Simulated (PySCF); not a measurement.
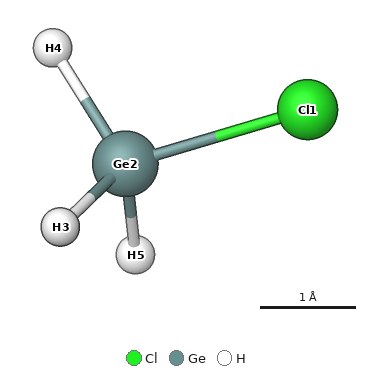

Figure 1. The structure (ball-and-stick view, seen at a tilt; atoms are numbered from 1 in the order of the input). Sticks mark near contacts. Bond lengths as drawn: Cl–Ge 2.09 Å and Ge–H 1.50 Å.

NMR shielding calculation of GeH3Cl

The run: NMR shielding calculation of GeH3Cl (chlorogermane). Method and program: GIAO wB97X/pcSseg-1 NMR shielding, non-relativistic, gas phase (PySCF 2.14.0).

Some settings of this run were made unusual or wrong on purpose. The geometry comes from this level: GFN2-xTB. Figures and captions count atoms from 1; the log counts them from 0 in places.

The input:
```
{"job": {"kind": "nmr", "xc": "wB97X", "basis": "pcSseg-1", "pop": true, "scf": {"level_shift": 2.0, "max_cycle": 60}}, "charge": 0, "multiplicity": 1}
Cl     1.958124    -0.058132     0.107447
Ge    -0.122726     0.004327    -0.010616
H     -0.699419    -0.542118     1.261866
H     -0.557594     1.427212    -0.200826
H     -0.569764    -0.828437    -1.175056
```

The first line tells a small driver script what to run in PySCF; the rest is the geometry in Å.

Run on 1 CPU thread, shared host.

Launch command:
```bash
OMP_NUM_THREADS=1 python <driver script> task.json out
```

The program's output:
```
final grid: 40904 points
cycle   1  E = -2538.7282904338  dE = -6.121e-01  |g| = 7.001e-01  |ddm| = 1.998e+00
cycle   2  E = -2538.8021436262  dE = -7.385e-02  |g| = 3.166e-01  |ddm| = 3.127e-01
cycle   3  E = -2538.8247899493  dE = -2.265e-02  |g| = 1.779e-01  |ddm| = 1.637e-01
cycle   4  E = -2538.8327644819  dE = -7.975e-03  |g| = 1.221e-01  |ddm| = 1.016e-01
cycle   5  E = -2538.8367356200  dE = -3.971e-03  |g| = 8.411e-02  |ddm| = 7.609e-02
cycle   6  E = -2538.8386552919  dE = -1.920e-03  |g| = 5.925e-02  |ddm| = 5.480e-02
cycle   7  E = -2538.8396156528  dE = -9.604e-04  |g| = 4.181e-02  |ddm| = 4.023e-02
cycle   8  E = -2538.8400935201  dE = -4.779e-04  |g| = 2.981e-02  |ddm| = 2.871e-02
cycle   9  E = -2538.8403327065  dE = -2.392e-04  |g| = 2.177e-02  |ddm| = 2.027e-02
cycle  10  E = -2538.8404579017  dE = -1.252e-04  |g| = 1.594e-02  |ddm| = 1.460e-02
cycle  11  E = -2538.8405243820  dE = -6.648e-05  |g| = 1.171e-02  |ddm| = 1.059e-02
cycle  12  E = -2538.8405603137  dE = -3.593e-05  |g| = 8.672e-03  |ddm| = 7.794e-03
cycle  13  E = -2538.8405798248  dE = -1.951e-05  |g| = 6.486e-03  |ddm| = 5.760e-03
cycle  14  E = -2538.8405906620  dE = -1.084e-05  |g| = 4.860e-03  |ddm| = 4.357e-03
cycle  15  E = -2538.8405967692  dE = -6.107e-06  |g| = 3.657e-03  |ddm| = 3.336e-03
cycle  16  E = -2538.8406002145  dE = -3.445e-06  |g| = 2.777e-03  |ddm| = 2.551e-03
cycle  17  E = -2538.8406021932  dE = -1.979e-06  |g| = 2.111e-03  |ddm| = 1.972e-03
cycle  18  E = -2538.8406033406  dE = -1.147e-06  |g| = 1.603e-03  |ddm| = 1.536e-03
cycle  19  E = -2538.8406040067  dE = -6.661e-07  |g| = 1.225e-03  |ddm| = 1.188e-03
cycle  20  E = -2538.8406043964  dE = -3.897e-07  |g| = 9.381e-04  |ddm| = 9.220e-04
cycle  21  E = -2538.8406046258  dE = -2.294e-07  |g| = 7.185e-04  |ddm| = 7.162e-04
cycle  22  E = -2538.8406047613  dE = -1.354e-07  |g| = 5.507e-04  |ddm| = 5.563e-04
cycle  23  E = -2538.8406048411  dE = -7.982e-08  |g| = 4.240e-04  |ddm| = 4.304e-04
cycle  24  E = -2538.8406048886  dE = -4.745e-08  |g| = 3.262e-04  |ddm| = 3.361e-04
cycle  25  E = -2538.8406049168  dE = -2.827e-08  |g| = 2.510e-04  |ddm| = 2.631e-04
cycle  26  E = -2538.8406049337  dE = -1.682e-08  |g| = 1.936e-04  |ddm| = 2.055e-04
cycle  27  E = -2538.8406049437  dE = -1.004e-08  |g| = 1.497e-04  |ddm| = 1.599e-04
cycle  28  E = -2538.8406049497  dE = -6.008e-09  |g| = 1.156e-04  |ddm| = 1.246e-04
cycle  29  E = -2538.8406049533  dE = -3.577e-09  |g| = 8.940e-05  |ddm| = 9.701e-05
cycle  30  E = -2538.8406049554  dE = -2.162e-09  |g| = 6.921e-05  |ddm| = 7.546e-05
cycle  31  E = -2538.8406049567  dE = -1.279e-09  |g| = 5.360e-05  |ddm| = 5.863e-05
cycle  32  E = -2538.8406049575  dE = -7.917e-10  |g| = 4.152e-05  |ddm| = 4.560e-05
cycle  33  E = -2538.8406049580  dE = -4.784e-10  |g| = 3.218e-05  |ddm| = 3.547e-05
cycle  34  E = -2538.8406049583  dE = -2.628e-10  |g| = 2.495e-05  |ddm| = 2.761e-05
level shift removed, Fock matrix diagonalised once more
converged SCF energy = -2538.8406049583

GIAO shielding tensors (ppm)
atom      isotropic    diamagn.    paramagn.     s11        s22        s33       span
  0 Cl    1103.426    1148.615     -45.189   1044.439   1132.897   1132.942     88.503
  1 Ge    1453.818    2755.183   -1301.365   1353.558   1353.652   1654.245    300.687
  2 H       27.000      28.316      -1.316     19.921     22.387     38.691     18.770
  3 H       27.001      28.317      -1.315     19.922     22.387     38.695     18.773
  4 H       27.004      28.320      -1.316     19.922     22.389     38.701     18.779
```

Outcome:

```csv
quantity,value
outcome,converged
total energy,−2538.840605 hartree
HOMO,−11.35 eV
LUMO,2.14 eV
dipole moment,1.85 D
"isotropic shielding, Cl",1103.4 ppm
"isotropic shielding, Ge",1453.8 ppm
"isotropic shielding, H",27.0 ppm
wall time,6.4 s
peak memory,0.38 GiB
```

Diagnosis:

Some settings of this run were drawn to be unusual or wrong. It converged; results that depend on the unusual settings are not reference values. Spin–orbit coupling is left out, which matters for the heavy atoms.

Hardware used: one thread of Arm Neoverse V1. The machine was shared with other jobs.
